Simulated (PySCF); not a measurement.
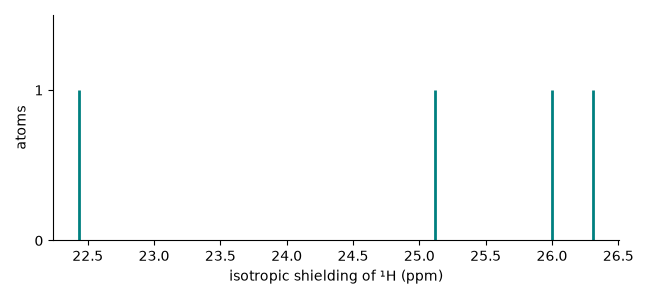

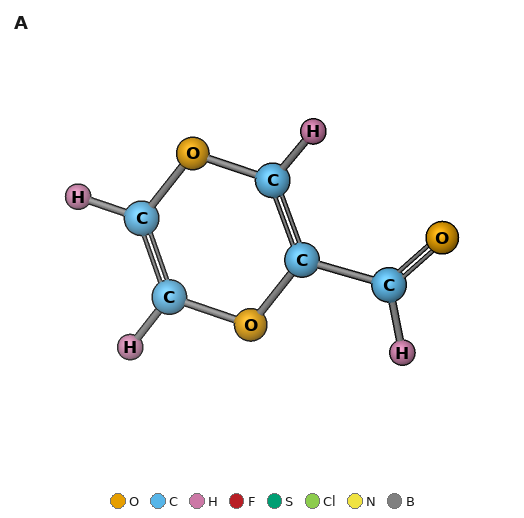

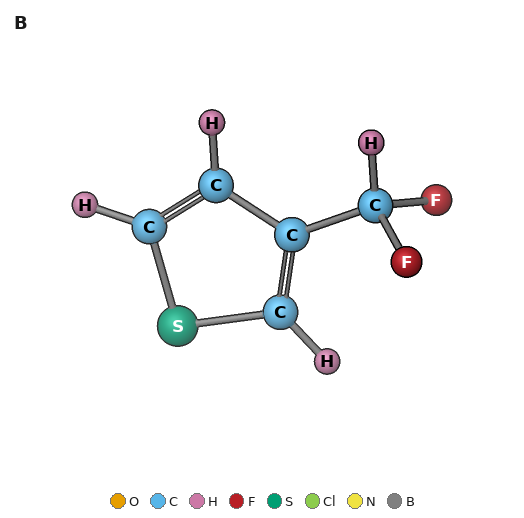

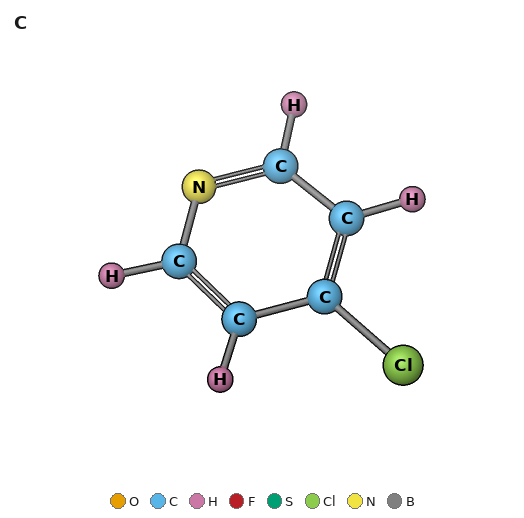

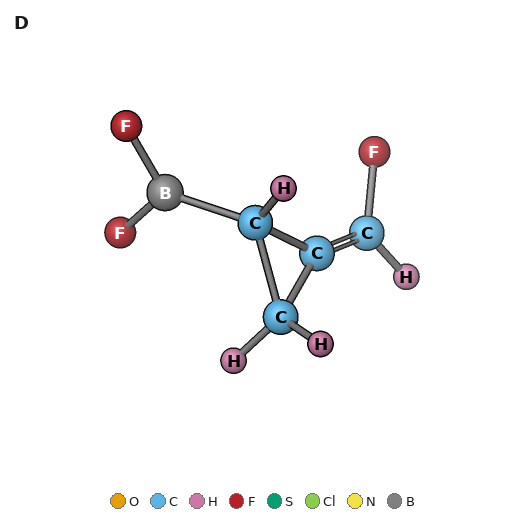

The sticks are computed shieldings of one of the molecules, for one fixed geometry (GFN2-xTB) with near-equal lines merged to their mean. Low shielding means a high chemical shift. Method: GIAO PBE0/pcSseg-1 NMR shielding, non-relativistic, gas phase (PySCF 2.14.0).

Which molecule gives this pattern?

A, `O=CC1=COC=CO1`. Its 4 H atoms give lines at 22.43, 25.12, 26.00, 26.31 ppm.

The geometry is semi-empirical. Around B such bond lengths and angles can be off by a tenth of an ångström or more and by several degrees, and values that hang on the shape move with them.

Cost: 4 timed runs behind this (PBE0/pcSseg-1 NMR shielding; inputs of 11 to 12 atoms) needed 12 to 20 s of wall time each, on one thread (processor not recorded).
